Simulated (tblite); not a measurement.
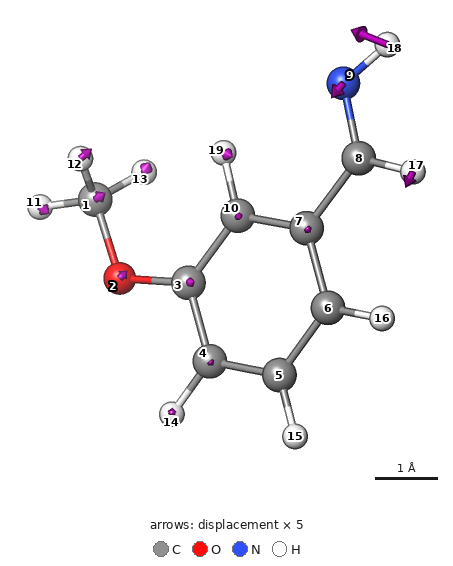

This is a relaxation of C8H9NO. The starting structure is drawn; purple arrows show the displacements, magnified 5 times. The two geometries are superimposed by the best rigid fit.

The picture is a ball-and-stick view, seen at a tilt.

Computed with tblite 0.8.0, GFN2-xTB geometry optimisation, gas phase. 

### What happened in the run?

H18 moves most after the best rigid fit: 0.16 Å. By element the largest moves are H 0.16 Å, N 0.07 Å, C 0.04 Å, O 0.04 Å. Among the contacts that change: C8–N9 1.286 → 1.261 Å, C4–C5 1.400 → 1.380 Å, C3–C10 1.405 → 1.386 Å, C4–H14 1.098 → 1.079 Å. Bond angles that change, for instance: C8–N9–H18 109.4° → 115.4°, N9–C8–H17 119.7° → 124.3°, C7–C8–H17 117.6° → 114.5°. Over 38 geometry steps the energy falls by 2.84 kcal/mol. Cost: 0.79 s on 1 thread of AMD EPYC, on a shared host.
